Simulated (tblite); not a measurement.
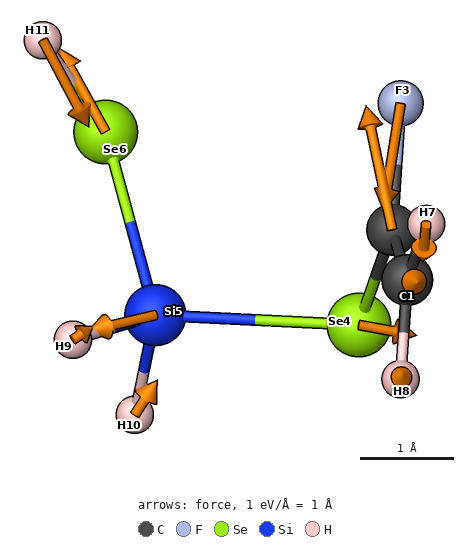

Starting geometry of C₂H₅FSe₂Si with the computed forces as orange arrows. A ball-and-stick model, seen from a free direction.

All numbers below come from GFN2-xTB geometry optimisation, gas phase in tblite. 

Q: Is this structure relaxed? If not, where do the atoms go?

A: It isn't relaxed: the largest force vector, on a C atom, is 1.41 eV/Å. The final displacements have little in common with the starting forces (cosine between the two patterns 0.17). The energy falls by 0.502 eV in 134 geometry steps. The F atom moves most after the best rigid fit: 1.94 Å. Largest moves by element: F 1.94 Å, H 1.44 Å, C 0.65 Å, Se 0.59 Å, Si 0.16 Å. Among the contacts that change: H–Se 1.526 → 1.434 Å, Se–Si 2.269 → 2.313 Å, C–F 1.377 → 1.352 Å, H–Si 1.475 → 1.453 Å. Bond angles that change, for instance: Si–Se–H 114.3° → 96.9°, C–Se–Si 110.7° → 97.8°, H–Si–H 107.1° → 115.2°. Among other motions, groups turn about C–Se by about 75°, Se–Si by about 45°.

Time and hardware: the GFN2-xTB geometry optimisation behind this (11 atoms in its input) took 1.5 s of wall time on one thread of Intel Xeon Platinum 8175M, with a peak memory of 0.18 GiB. The host was shared, so the time is rough.
